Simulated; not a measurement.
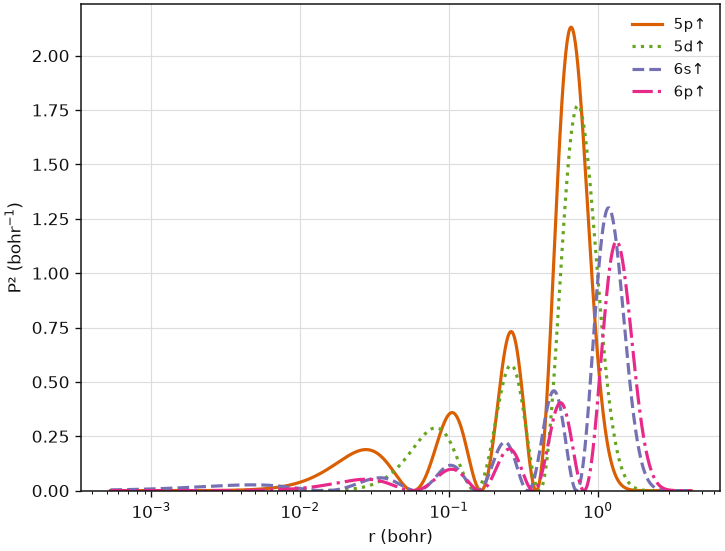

The Am¹²⁺ ion; electrons: [Xe] 4f14 5d10 6s1 6p4 (high spin). The calculation used the in-house radial solver at this level: scalar-relativistic Kohn-Sham, PBE, spin-polarised, spherical densities, finite nucleus.

The plot shows the radial probability densities P² of 6s up, 5d up, 5p up and 6p up.

Q: Describe it and give its main numbers.

Answer: 5p up: outer maximum at 0.660 bohr, ⟨r⟩ = 0.695 bohr, 3 nodes, eigenvalue −439.5 eV; 5d up: outer maximum at 0.734 bohr, ⟨r⟩ = 0.790 bohr, 2 nodes, eigenvalue −313.9 eV; 6s up: outer maximum at 1.18 bohr, ⟨r⟩ = 1.21 bohr, 5 nodes, eigenvalue −230.3 eV; 6p up: outer maximum at 1.33 bohr, ⟨r⟩ = 1.37 bohr, 4 nodes, eigenvalue −190.5 eV.

Timing: the run behind this took 0.38 s (wall time) on one thread (processor not recorded).
